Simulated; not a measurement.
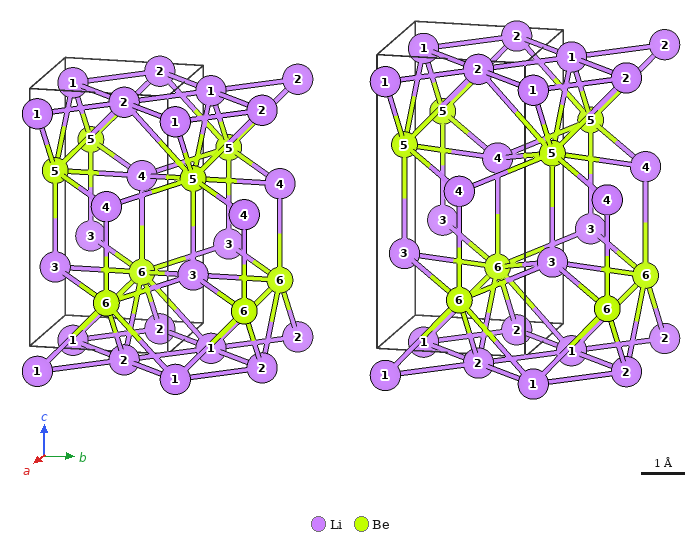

Two geometries of solid Li2Be (a generated structure, set up in P4/nmm), drawn at one scale. One is the start of a relaxation, the other its converged end. The picture is a ball-and-stick view of the cell of the calculation, repeated 2 × 2 × 1 with one cell outlined, seen slightly off an axis.

The calculation used DFT, PAW plane waves, r2SCAN. (plane-wave cutoff 500 eV; k-point mesh 8 × 8 × 5; occupations fermi dirac; smearing width 0.1 eV; no spin polarisation; cell and atoms relaxed; at most 40 steps)

Q: Which one is relaxed?

A: The right one is the relaxed one. The start is a swapped structure. The largest moves relative to the cell, 0.094 Å, are those of Li3 and Li4. Li4 goes along −c. Largest moves by element: Li 0.094 Å, Be 0.067 Å. The volume changes by +31.2 %, with a = b 3.324 → 3.566 Å (+7.3 %), c 6.169 → 7.035 Å (+14.0 %). Some distances before and after: Li3–Be5 2.309 → 2.606 Å, Li3–Be6 2.384 → 2.596 Å, Li1–Be5 2.400 → 2.610 Å, Li1–Li2 2.351 → 2.522 Å. Bond angles that change, for instance: Be6–Li3–Be6 160.7° → 152.5°, Be5–Li3–Be6 99.6° → 103.7°. The space group stays P4/nmm (No. 129). After 6 accepted moves (7 points after the start) the energy has fallen by 0.640 eV per cell of the calculation. Largest force component: 0.37 eV/Å at the start, 0.0037 eV/Å at the end. The pressure goes from 11.14 to 0.01 GPa. The SCF was repeated once at an unchanged geometry on a basis and grid sized afresh for the cell, which shifted the energy by 0.9 meV per cell of the calculation at most.

Cost: the run behind this (6 atoms in its input) took 89 s of wall time on 2 threads of Arm Neoverse N1. The command was `dft run input.yaml --threads 2 --pin off --max-ram 3584MiB --backend cpu --events-out ev --progress --plain --runs-dir out`. The host was shared with other jobs. The program was a development build.
